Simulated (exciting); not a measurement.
System: TePt.

```cif
data_structure
_symmetry_space_group_name_H-M 'P 1'
_symmetry_Int_Tables_number 1
_cell_length_a 3.5592
_cell_length_b 3.5592
_cell_length_c 3.5592
_cell_angle_alpha 90.000
_cell_angle_beta 90.000
_cell_angle_gamma 90.000
_cell_volume 45.09
loop_
_atom_site_label
_atom_site_type_symbol
_atom_site_fract_x
_atom_site_fract_y
_atom_site_fract_z
_atom_site_occupancy
Pt1 Pt 0.00000 0.00000 0.00000 1
Te1 Te 0.50000 0.50000 0.50000 1
```

Space group Pm-3m; a generated structure, not necessarily the stable one; built by placing these elements on a known structure type.

Method: Kohn-Sham DFT of a periodic cell, PBEsol, all-electron LAPW+lo, shipped species files in exciting.

Question: What can the converged electron density and electron localisation function tell about the bonding?

Answer: Te–Pt (3.08 Å): ρ at the midpoint is about 0.24 e/Å³; the ELF peaks at about 0.55 in the valence shell of Te, 1.2 Å from its nucleus, and is about 0.30 at the midpoint (no shared electron pair shows on this line).

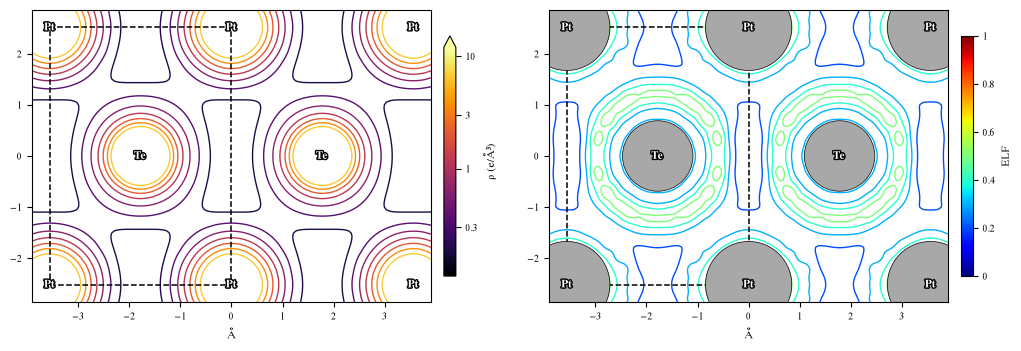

Computed electron density and electron localisation function on the (110) plane of the conventional cell, in this order. Grey discs cover the atomic cores in the ELF map. 

The PBEsol single point behind this (2 atoms in its input) took 50 s of wall time on one thread of AMD EPYC 7R13 (Zen 3). The command was `OMP_NUM_THREADS=1 exciting_smp`. The host was shared, so the time is rough.
